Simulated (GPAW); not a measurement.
# TiRh: crystal density minus free atoms

TiRh, cubic, space group Pm3̄m (No. 221), a = 3.116 Å. Plotted is the density by PBE in GPAW (a 450 eV cutoff and 8 × 8 × 8 k-points) minus the superposed densities of free spherical atoms, in a plane that holds the shortest Rh–Ti distance. The geometry is the one relaxed with PBE. Red marks more electrons than in the free atoms, blue fewer; grey discs hide the 0.65 Å about each nucleus in or near the plane. Values under −0.09 e/Å³, found near nuclei, share the last colour.

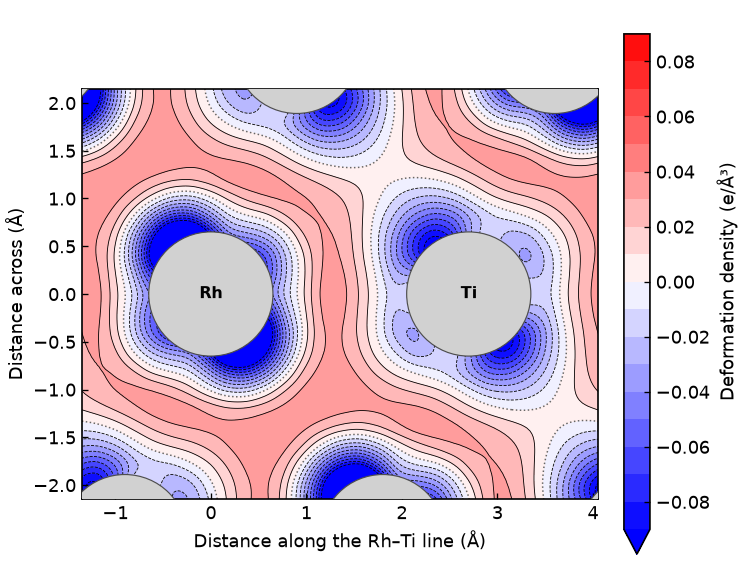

Rh and Ti are 2.70 Å apart, and the deformation density between them is highest about halfway, at 0.039 e/Å³. There is no strong ridge between the nuclei, as is usual for metals, whose bonding electrons are spread over the whole crystal. Summed over the region nearest to each atom, the charges are Rh −0.03 e and Ti +0.03 e (positive: electrons lost). In the whole cell, more than half an ångström from the nuclei, the deformation density runs from −0.255 to 0.040 e/Å³. Whether TiRh takes this structure at room conditions isn't tested here.

Unless a measurement is named, the values are calculated.

Cost of the run (GPAW, SCF and density, PBE, TiRh, 2 atoms, k-mesh 8×8×8, cutoff 450 eV): 5.8 s of wall time on 4 MPI ranks of Arm Neoverse V2, shared host.
